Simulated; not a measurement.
**Co: single-point calculation**

The run: single-point calculation of Co (slab, 8 atoms in the cell). Method and program: DFT, PBE, all-electron PAW with datasets made for the crystal, scalar-relativistic, spin-polarised.

It belongs to a series of runs on one base structure; here: crystal datasets. Figures and captions count atoms from 1; the log counts them from 0 in places.

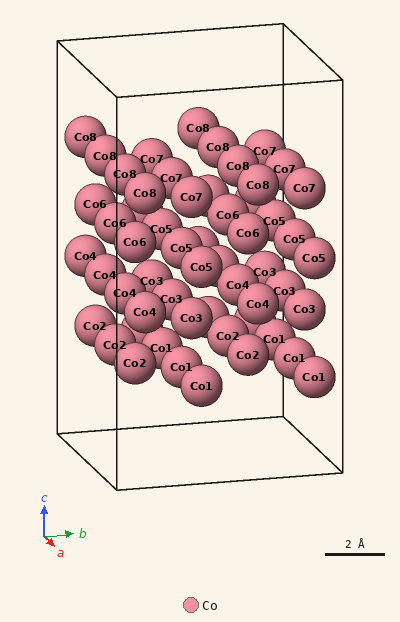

Fig. 1: The input geometry (spheres-only view of the 3 × 2 repeat of the cell, with the vacuum cut short, seen slightly off an axis; atoms are numbered from 1 in the order of the input).

Summary

| quantity | value |
| --- | --- |
| outcome | converged |
| electrons in bands (core shells apart) | 136 |
| free energy | −303337.9042 eV |
| Fermi energy | 4.220 eV |
| net moment of the cell | 13.55 μB |
| integrated absolute moment | 14.85 μB |
| largest force (length of the vector) | 0.006 eV/Å |
| hardware | 4 threads of Arm Neoverse V1, 24 GiB of memory available, shared host |
| wall time | 7.9 min (CPU time 31 min) |
| peak memory | 8.4 GiB |

The input
```yaml
crystal:
  lattice:
    - [2.4930397862, 0.0, 0.0]
    - [0.0, 4.0369295127, 0.0]
    - [0.0, 0.0, 23.1968]
  atoms:
    - { symbol: Co, position: [0.0, 0.75, 0.3485570257], spin: 1.7 }
    - { symbol: Co, position: [0.5, 0.25, 0.3752413335], spin: 1.7 }
    - { symbol: Co, position: [0.5, 0.75, 0.4381163043], spin: 1.7 }
    - { symbol: Co, position: [0.0, 0.25, 0.4683651691], spin: 1.7 }
    - { symbol: Co, position: [0.0, 0.75, 0.5316348798], spin: 1.7 }
    - { symbol: Co, position: [0.5, 0.25, 0.5618837319], spin: 1.7 }
    - { symbol: Co, position: [0.5, 0.75, 0.6247586302], spin: 1.7 }
    - { symbol: Co, position: [0.0, 0.25, 0.6514429256], spin: 1.7 }
magnetization:
  spin_polarized: true
kpoints:
  mp_grid: { grid: [15, 9, 1] }
scf:
  occupations: { method: fermi_dirac, width: 0.1 }
hamiltonian:
  xc: pbe
  pseudopotentials: { kind: all_electron, datasets: crystal }
output:
  forces: true
  stress: true
  eigenvalues: true
efield:
  axis: 3
  amplitude: 0
  dipole_correction: true
```

Launched with:
```bash
dft run input.yaml --threads 4 --pin off --max-ram 12288MiB --backend cpu --events-out ev --progress --plain --runs-dir out
```

Log
```
hamiltonian.pseudopotentials.datasets: crystal makes datasets for this crystal and solves the spheres of its atoms anew in each pass: cutoff 340.0 eV, the density's 1360.0 eV; recipe c126c9145803.33, for an error of 0.50 meV an atom under PBE, 4.0 meV for the cell; an energy difference from a run of another recipe may be off by several times the error for the cell, under r2SCAN by more, where some 0.1 meV an atom stays at smaller errors; Co in spheres of 1.207 Å, 17 of its electrons in bands
Engine: dft, aarch64-unknown-linux-gnu
Pseudopotentials: kind: all_electron
Pseudopotential: Co, paw, valence charge 17, recommended cutoff 340 eV (normal), crystal/all_electron/pbe/scalar/gaussian/Co, Koelling and Harmon's equation, gaussian nucleus
Functional definition: PBE
  parameter kappa = 0.804
  parameter beta = 0.06672455060314922
  exchange = pbe_x(kappa = kappa, mu = beta*pi^2/3)
  correlation = pbe_c(beta = beta)
a search for the magnetic state begins, with frozen cores and fixed partial waves. It gives no result and prints no iterations
the search for the magnetic state of this step took 12 SCF iterations with frozen cores. It stayed in its first state, in which the spheres begin
Crystal: 8 atoms, lattice volume = 233.458 Å³
Basis set: ecut = 340 eV, 3315 PW (Γ), exchange–correlation on 30×50×288 points (8 copies of the dense FFT grid, shifted against one another)
Bands: 90, of which v1, the nominal top of the filled ones, is band 68 counted from 1 (67 counted from 0)
Symmetry: 4 space group operations
k-points: 40 of 135
Non-local potential: Co, projectors of the file, l = 0: 2, l = 1: 2, l = 2: 2
PAW form: soft (Blöchl's): semilocal exchange-correlation on the pseudo side does not see the compensation charge
PAW one-centre angular grid: Co, 590 points (default); XC on its mesh's 1889 points in the sphere
Initial density: read from a saved state, or passed on in memory by an earlier SCF of this step, an earlier step, the calling program or the single point that the run made first
Starting moments: Σ|m| = 13.6 μB on 8 of 8 sites; this step starts from the density that it was given
Initial wavefunctions: pseudopotential atomic-orbital guess
Functional: x = pbe(κ = 0.804, μ = 0.2195149727645171), c = pbe(β = 0.06672455060314922)
iter 1 solved again at ethr=8.51e-5 eV; its pass at ethr=1.00e-1 eV (dr2=1.16e-1 eV) is discarded
SCF iter   1: F=—  HF=-303338.202563 eV  |F-HF|=—  |Δ(HF+E_count)|=         —  Δρ=1.07e-2 (↑1.07e-2 ↓4.57e-3)  dr2=1.34e-1  dr2_m=2.24e-2  M=13.534 μB ∫|m|=14.810 μB  β_m=1.20  ethr=8.51e-5  p=0.000 e·Å  D=4.32e-8 V/Å  ΔV_dip=-0.00 eV  dr2_dipole=1.11e-9  V_vac-E_F(+/−)=4.80/4.80 eV  ⟨swp⟩=6.3  Hψ=43670  notcnv=0
efield: sawtooth ramp at fractional position 0.9500 (placed from the atoms, in the widest stretch of the axis that holds none; the zero of the levels goes with the place), width 0.1000; the density the first Hamiltonian is built on has a dipole p = 0.000 e·Å; the dipole correction subtracts the counter field D = 4.32e-8 V/Å, which shifts the + side's vacuum level by -0.00 eV against the − side's; the planar-averaged density in the ramp window peaks in size at 1.2e-5 e/Å³
preconditioner: auto → LDOS  [metal: Δε(μ)=0.015 eV  Ē_g=6.803 eV  σ=0.100 eV  W_gap=0.04  n_scr=48 (ndim 8)  ℏωp=20.6 eV  f_vac=0.577  D(μ)=8.00/eV (n_scr^D=48)]
spin=Collinear: LDOS preconditioning applied to the charge; magnetization (m = ρ↑ − ρ↓) channel mixes plain (no charge-response kernel on spin).
SCF iter   2: F=—  HF=-303337.999797 eV  |F-HF|=—  |Δ(HF+E_count)|=   2.03e-1  Δρ=1.18e-2 (↑9.21e-3 ↓1.18e-2)  dr2=6.20e-1  dr2_m=5.08e-3  M=13.651 μB ∫|m|=14.939 μB  β_m=0.35  ethr=8.51e-5  p=0.000 e·Å  D=7.60e-8 V/Å  ΔV_dip=-0.00 eV  dr2_dipole=2.97e-11  V_vac-E_F(+/−)=4.50/4.50 eV  ⟨swp⟩=3.4  Hψ=20013  notcnv=0  defer=2
density mixer auto → msr1: a metal under ldos (density of states about μ 2.85 of a free-electron gas's, 48 screened modes)
SCF iter   3: F=—  HF=-303337.931369 eV  |F-HF|=—  |Δ(HF+E_count)|=   6.84e-2  Δρ=7.50e-3 (↑5.86e-3 ↓7.50e-3)  dr2=3.69e-1  dr2_m=3.32e-3  M=13.623 μB ∫|m|=14.918 μB  β_m=0.59  ethr=8.51e-5  p=0.000 e·Å  D=2.78e-8 V/Å  ΔV_dip=-0.00 eV  dr2_dipole=7.34e-11  V_vac-E_F(+/−)=4.49/4.49 eV  ⟨swp⟩=2.0  Hψ=15184  notcnv=0
SCF iter   4: F=—  HF=-303337.903111 eV  |F-HF|=—  |Δ(HF+E_count)|=   2.83e-2  Δρ=2.66e-3 (↑2.49e-3 ↓2.66e-3)  dr2=1.43e-1  dr2_m=5.00e-4  M=13.580 μB ∫|m|=14.885 μB  β_m=0.55  ethr=8.51e-5  p=0.000 e·Å  D=3.35e-8 V/Å  ΔV_dip=-0.00 eV  dr2_dipole=2.72e-10  V_vac-E_F(+/−)=4.58/4.58 eV  ⟨swp⟩=2.5  Hψ=13546  notcnv=0  defer=1
SCF iter   5: F=—  HF=-303337.895752 eV  |F-HF|=—  |Δ(HF+E_count)|=   7.36e-3  Δρ=3.19e-3 (↑9.83e-4 ↓3.19e-3)  dr2=3.42e-2  dr2_m=7.84e-3  M=13.553 μB ∫|m|=14.860 μB  β_m=0.58  ethr=8.51e-5  p=0.000 e·Å  D=1.45e-7 V/Å  ΔV_dip=-0.00 eV  dr2_dipole=1.24e-9  V_vac-E_F(+/−)=4.71/4.71 eV  ⟨swp⟩=3.6  Hψ=13982  notcnv=0  defer=11
SCF iter   6: F=—  HF=-303337.903454 eV  |F-HF|=—  |Δ(HF+E_count)|=   7.70e-3  Δρ=8.65e-4 (↑8.65e-4 ↓4.69e-4)  dr2=3.53e-3  dr2_m=6.41e-4  M=13.551 μB ∫|m|=14.855 μB  β_m=0.58  ethr=2.52e-5  p=-0.000 e·Å  D=-8.38e-9 V/Å  ΔV_dip=0.00 eV  dr2_dipole=1.62e-10  V_vac-E_F(+/−)=4.71/4.71 eV  ⟨swp⟩=2.0  Hψ=15149  notcnv=0  defer=3
SCF iter   7: F=—  HF=-303337.904057 eV  |F-HF|=—  |Δ(HF+E_count)|=   6.03e-4  Δρ=4.31e-4 (↑4.31e-4 ↓3.24e-4)  dr2=3.84e-4  dr2_m=2.33e-4  M=13.552 μB ∫|m|=14.856 μB  β_m=0.79  ethr=2.60e-6  p=0.000 e·Å  D=7.96e-8 V/Å  ΔV_dip=-0.00 eV  dr2_dipole=1.67e-12  V_vac-E_F(+/−)=4.72/4.72 eV  ⟨swp⟩=2.0  Hψ=13023  notcnv=0  defer=2
SCF iter   8: F=—  HF=-303337.904242 eV  |F-HF|=—  |Δ(HF+E_count)|=   1.84e-4  Δρ=4.80e-4 (↑1.06e-4 ↓4.80e-4)  dr2=1.26e-3  dr2_m=8.64e-5  M=13.550 μB ∫|m|=14.854 μB  β_m=0.79  ethr=2.82e-7  p=-0.000 e·Å  D=-2.12e-7 V/Å  ΔV_dip=0.00 eV  dr2_dipole=3.04e-9  V_vac-E_F(+/−)=4.73/4.73 eV  ⟨swp⟩=3.2  Hψ=16577  notcnv=0  defer=6
SCF iter   9: F=—  HF=-303337.904221 eV  |F-HF|=—  |Δ(HF+E_count)|=   2.12e-5  Δρ=4.03e-4 (↑9.08e-5 ↓4.03e-4)  dr2=6.51e-4  dr2_m=7.55e-5  M=13.548 μB ∫|m|=14.852 μB  β_m=0.59  ethr=2.82e-7  p=0.000 e·Å  D=2.44e-7 V/Å  ΔV_dip=-0.00 eV  dr2_dipole=6.07e-9  V_vac-E_F(+/−)=4.73/4.73 eV  ⟨swp⟩=3.0  Hψ=13459  notcnv=0
iter 10 solved again at ethr=2.46e-8 eV; its pass at ethr=2.82e-7 eV (dr2=3.34e-5 eV) is discarded
SCF iter  10: F=—  HF=-303337.904191 eV  |F-HF|=—  |Δ(HF+E_count)|=   2.99e-5  Δρ=9.07e-5 (↑4.02e-5 ↓9.07e-5)  dr2=3.30e-5  dr2_m=6.03e-6  M=13.548 μB ∫|m|=14.852 μB  β_m=0.79  ethr=2.46e-8  p=-0.000 e·Å  D=-1.83e-10 V/Å  ΔV_dip=0.00 eV  dr2_dipole=8.01e-13  V_vac-E_F(+/−)=4.73/4.73 eV  ⟨swp⟩=2.0  Hψ=26049  notcnv=0
SCF iter  11: F=—  HF=-303337.904196 eV  |F-HF|=—  |Δ(HF+E_count)|=   5.41e-6  Δρ=9.26e-5 (↑2.83e-5 ↓9.26e-5)  dr2=6.06e-5  dr2_m=2.47e-6  M=13.547 μB ∫|m|=14.851 μB  β_m=0.60  ethr=2.43e-8  p=0.000 e·Å  D=1.12e-7 V/Å  ΔV_dip=-0.00 eV  dr2_dipole=2.00e-9  V_vac-E_F(+/−)=4.74/4.74 eV  ⟨swp⟩=2.9  Hψ=13222  notcnv=0
SCF iter  12: F=—  HF=-303337.904194 eV  |F-HF|=—  |Δ(HF+E_count)|=   2.14e-6  Δρ=3.86e-5 (↑1.41e-5 ↓3.86e-5)  dr2=1.00e-5  dr2_m=3.98e-7  M=13.547 μB ∫|m|=14.851 μB  β_m=0.50  ethr=2.43e-8  p=-0.000 e·Å  D=-3.59e-8 V/Å  ΔV_dip=0.00 eV  dr2_dipole=5.50e-10  V_vac-E_F(+/−)=4.74/4.74 eV  ⟨swp⟩=2.0  Hψ=13070  notcnv=0
SCF iter  13: F=—  HF=-303337.904194 eV  |F-HF|=—  |Δ(HF+E_count)|=   3.55e-7  Δρ=1.40e-5 (↑7.46e-6 ↓1.40e-5)  dr2=1.64e-6  dr2_m=4.97e-8  M=13.547 μB ∫|m|=14.851 μB  β_m=0.41  ethr=7.37e-9  p=0.000 e·Å  D=4.68e-8 V/Å  ΔV_dip=-0.00 eV  dr2_dipole=7.66e-11  V_vac-E_F(+/−)=4.74/4.74 eV  ⟨swp⟩=2.0  Hψ=13020  notcnv=0
SCF iter  14: F=-303337.904194 eV  HF=-303337.904194 eV  |F-HF|=2.85e-9  |Δ(HF+E_count)|=   1.47e-8  Δρ=2.82e-6 (↑2.82e-6 ↓2.77e-6)  dr2=1.22e-8  dr2_m=1.46e-8  M=13.547 μB ∫|m|=14.851 μB  ethr=1.21e-9  p=0.000 e·Å  D=5.96e-9 V/Å  ΔV_dip=-0.00 eV  dr2_dipole=7.97e-11  V_vac-E_F(+/−)=4.74/4.74 eV  ⟨swp⟩=2.0  Hψ=13021  notcnv=0  defer=1
SCF 1 converged in 14 iterations: F = -303337.904217 eV  dr2 = 1.22e-8
  Residual-converged pass: ⟨swp⟩=3.0  Hψ=14478  notcnv=0  max |occ|·‖R‖ = 6.6e-6 eV (tolerance 6.7e-6 eV)  dr2=1.15e-8  dr2_m=1.47e-8  dr2_onsite=4.36e-8  max |Δocc| = 3.6e-10
  greatest PAW one-centre occupation: 1.013 electrons in one spin orbital (limit 2), on the Co atom at site 5 (counted from 0), in its partial waves of l = 1
```

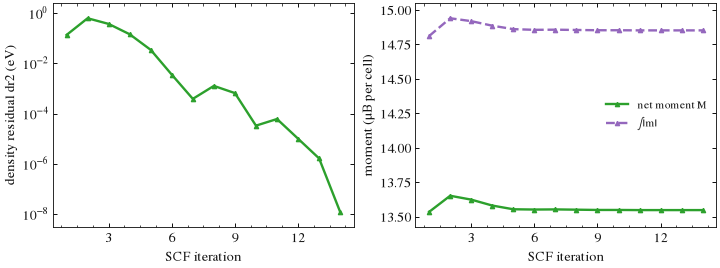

Fig. 2: Convergence of the self-consistent field: density residual dr2 and magnetic moment against the SCF iteration. The residual falls unevenly and jumps up by a factor of two or more 2 times on the way down. The net moment starts and ends at 13.5 μB per cell.

```
SCF converged after 14 iterations
Magnetization: 13.5473 μB (74.7737 up, 61.2263 down)
Absolute magnetization: 14.8508 μB (∫|ρ↑−ρ↓|)
Spin contamination: -0.4411 ħ² per cell (⟨S²⟩ above its minimum at these occupations)
Per-site moments (μB) at R_I (Å): [(1.8564945757085711, 0.9993889270281953), (1.7412230259262913, 1.0113538619834808), (1.7199690933466945, 0.9993889270281953), (1.7074620009649797, 1.0204988426124124), (1.7074609051943046, 1.02049880814535), (1.7199678352725296, 0.9993882304213294), (1.7412206589404093, 1.011353832027851), (1.856493584192984, 0.9993882304213294)]
Free energy (F): -303337.904217 eV
Harris-Foulkes:  -303337.904217 eV  (|F-HF|=2.85e-9)
Internal energy: -303337.639065 eV  (E = F + TS)
E sigma→0 (E₀):  -303337.771641 eV
Entropy (-TS):   -0.265153 eV (-33.144 meV/atom)
Past the cutoff: the bands carry plane waves up to 1.75 times it, of which those up to 1.5 times it add -0.000541 eV an atom, each by itself; the spheres take 0.000262 eV an atom off the energy for waves past 1.75 times it
By the cutoff:   a pressure is off by up to 0.006 GPa (1.2 times the spheres' own share and the shells' term, over an atom's volume, and 0.004 GPa: a bound that held against runs at twice the plane waves)
Past the cutoffs: a stress includes -0.0005 GPa for waves and charges beyond them, in addition to the slope of what the spheres take
In the spheres:  the bands' charges fall short by 1.5e-6 e at most (sound up to 1e-3)
Fermi energy:    4.219831 eV
Dipole field:    D = -0.000011 V/Å  (p = -0.000014 e·Å, saw-weighted, corrected)
Work function:   Φ+ = 4.7377 eV   Φ− = 4.7375 eV
Levels:          The Fermi level and band energies are counted from a zero that moves with the ramp; work functions are not
--- Per-component energies (eV) ---
  E_band       = -3917.293656
  E_kinetic    = 1174.683130
  E_local      = -273275.735140  (includes V_loc(G=0)·N_el)
  E_nonlocal   = -4245.769436
  E_hartree    = 135940.503284
  E_xc         = -362.155462
  E_vxc        = -472.193883  (∫ρ·V_xc dr)
  E_paw        = -311176.211258  (= ΣΔE_a)
  E_vpaw       = -37853.564799  (= ΣTr[D̂ρ^β])
  E_efield     = 0.000000  (sawtooth field / dipole correction)
  E_vefield    = 0.000000  (∫n·V_field dr)
  E_ewald      = 109732.814156
  E_smearing   = -0.265153  (= −TS)
  E_closure    = 38874.231661  (closes the sum)
  Σ components = -303337.904217   (vs F -303337.904217, Δ=-5.82e-11)
  The terms above E_closure are by the made datasets' own strengths, without shells solved beside the bands.
--- Forces (eV/Å), atoms counted from 1 ---
  atom   1  Co     0.00000000     0.00000000     0.00205109
  atom   2  Co     0.00000000     0.00000000     0.00203605
  atom   3  Co     0.00000000     0.00000000     0.00080101
  atom   4  Co     0.00000000     0.00000000    -0.00621500
  atom   5  Co     0.00000000     0.00000000     0.00623529
  atom   6  Co     0.00000000     0.00000000    -0.00078841
  atom   7  Co     0.00000000     0.00000000    -0.00201530
  atom   8  Co     0.00000000     0.00000000    -0.00203438
  max |Σ_I F_I| component: 7.04e-5 eV/Å
--- Stress (GPa, compression-positive) ---
       -1.518801       0.000000       0.000000
        0.000000      -1.551048       0.000000
        0.000000       0.000000      -0.013327
  P = ⅓ Tr σ = -1.0277 GPa (-10.277 kbar)
--- Band table (eV; the first three rows and the last of 80) ---
  k-point 0 ↑: bands = ["-91.9331", "-91.9241", "-91.8541", "-91.8514", "-91.8483", "-91.8430", "-91.7850", "-91.7847", "-55.3099", "-55.3071", "-55.3027", "-55.2701", "-55.2165", "-55.1964", "-55.1884", "-55.1621", "-55.1218", "-55.1175", "-55.1007", "-55.0961", "-55.0563", "-55.0329", "-55.0202", "-55.0130", "-55.0116", "-54.9981", "-54.9631", "-54.9623", "-54.9480", "-54.9472", "-54.8634", "-54.8632", "-4.4506", "-3.2727", "-1.7102", "-0.8959", "-0.7541", "-0.5221", "-0.2359", "-0.2086", "-0.1404", "0.2685", "1.0639", "1.1793", "1.2662", "1.3443", "1.4471", "1.5601", "1.6381", "1.6725", "1.7139", "1.7180", "1.7480", "1.7973", "1.9154", "1.9371", "1.9947", "2.0089", "2.0958", "2.1191", "2.1192", "2.1612", "2.2509", "2.2850", "2.4386", "2.5969", "2.6802", "2.9506", "3.0517", "3.3778", "3.4078", "3.4197", "3.4310", "3.5077", "3.6399", "3.6402", "4.8124", "4.8632", "6.8804", "8.0858", "8.6052"]
  k-point 1 ↑: bands = ["-91.9321", "-91.9236", "-91.8537", "-91.8508", "-91.8484", "-91.8438", "-91.7857", "-91.7855", "-55.3129", "-55.3063", "-55.2985", "-55.2657", "-55.2093", "-55.2020", "-55.1733", "-55.1668", "-55.1222", "-55.1157", "-55.1021", "-55.0951", "-55.0538", "-55.0359", "-55.0215", "-55.0142", "-55.0130", "-55.0014", "-54.9696", "-54.9680", "-54.9463", "-54.9455", "-54.8652", "-54.8650", "-4.3287", "-3.1616", "-1.6375", "-0.9260", "-0.7886", "-0.4939", "-0.2252", "-0.2158", "0.0133", "0.2826", "0.9742", "1.1066", "1.2420", "1.2481", "1.4671", "1.4977", "1.5677", "1.6310", "1.6444", "1.6773", "1.6806", "1.8300", "1.8501", "1.8546", "1.9490", "2.0169", "2.0515", "2.1955", "2.2715", "2.3296", "2.3885", "2.4380", "2.4976", "2.6445", "2.7921", "2.9437", "3.0351", "3.3490", "3.3916", "3.4198", "3.4503", "3.4825", "3.5961", "3.6056", "4.3495", "4.8233", "6.1995", "8.0596", "8.3023"]
  k-point 2 ↑: bands = ["-91.9296", "-91.9226", "-91.8532", "-91.8493", "-91.8479", "-91.8459", "-91.7878", "-91.7875", "-55.3190", "-55.3134", "-55.2743", "-55.2556", "-55.1970", "-55.1934", "-55.1800", "-55.1542", "-55.1180", "-55.1107", "-55.1038", "-55.0928", "-55.0510", "-55.0445", "-55.0249", "-55.0187", "-55.0169", "-55.0121", "-54.9881", "-54.9799", "-54.9416", "-54.9410", "-54.8699", "-54.8697", "-3.9698", "-2.8377", "-1.4352", "-0.9653", "-0.9010", "-0.4415", "-0.2782", "-0.1797", "0.2987", "0.3013", "0.7715", "0.9069", "1.1497", "1.1862", "1.3223", "1.3469", "1.5544", "1.5615", "1.5721", "1.6453", "1.7580", "1.7828", "1.7833", "1.8218", "1.8945", "2.0296", "2.1601", "2.3014", "2.3779", "2.4926", "2.5160", "2.5723", "2.6101", "2.8173", "2.9220", "2.9793", "3.1702", "3.2224", "3.3375", "3.3792", "3.3838", "3.4328", "3.5060", "3.5312", "3.6311", "4.9187", "5.0304", "6.6966", "8.1629"]
  k-point 39 ↓: bands = ["-89.7945", "-89.7945", "-89.7451", "-89.7420", "-89.6564", "-89.6564", "-89.5966", "-89.5966", "-53.2761", "-53.2687", "-53.2549", "-53.2468", "-53.1818", "-53.1749", "-53.1347", "-53.1301", "-53.0679", "-53.0575", "-53.0524", "-53.0519", "-53.0283", "-53.0188", "-53.0112", "-53.0055", "-52.9385", "-52.9379", "-52.9182", "-52.9182", "-52.9058", "-52.9057", "-52.8813", "-52.8811", "0.1960", "0.2647", "0.3814", "0.3822", "0.7721", "0.7832", "1.0258", "1.1857", "1.7900", "1.8434", "1.9115", "1.9429", "2.0306", "2.0918", "2.3280", "2.5270", "2.8129", "2.9979", "3.1386", "3.2740", "3.6534", "3.6835", "3.8328", "4.0147", "4.1160", "4.1571", "4.2552", "4.3182", "4.5872", "4.7132", "4.7892", "4.7991", "4.9457", "5.2146", "5.3162", "5.3952", "5.4187", "5.4868", "5.5126", "5.5513", "6.1527", "6.1897", "6.6249", "6.8346", "7.1126", "7.1735", "7.6527", "8.0914", "11.7378"]
```

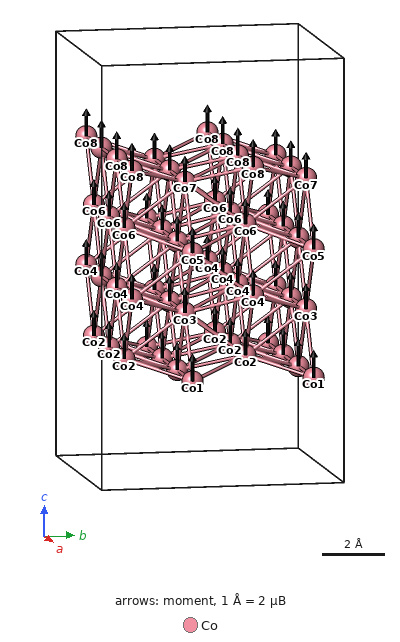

Fig. 3: Magnetic moments of the sites as black arrows (ball-and-stick view of the 3 × 2 repeat of the cell, with the vacuum cut short, seen slightly off an axis; atoms are numbered from 1 in the order of the input); small moments hardly show. The run is collinear, so the axis drawn is arbitrary. Site moments: Co1, Co8 (1.86 μB); Co2, Co7 (1.74 μB); Co3, Co6 (1.72 μB); Co4, Co5 (1.71 μB). They are counted near the atoms and needn't add up to the moment of the cell.
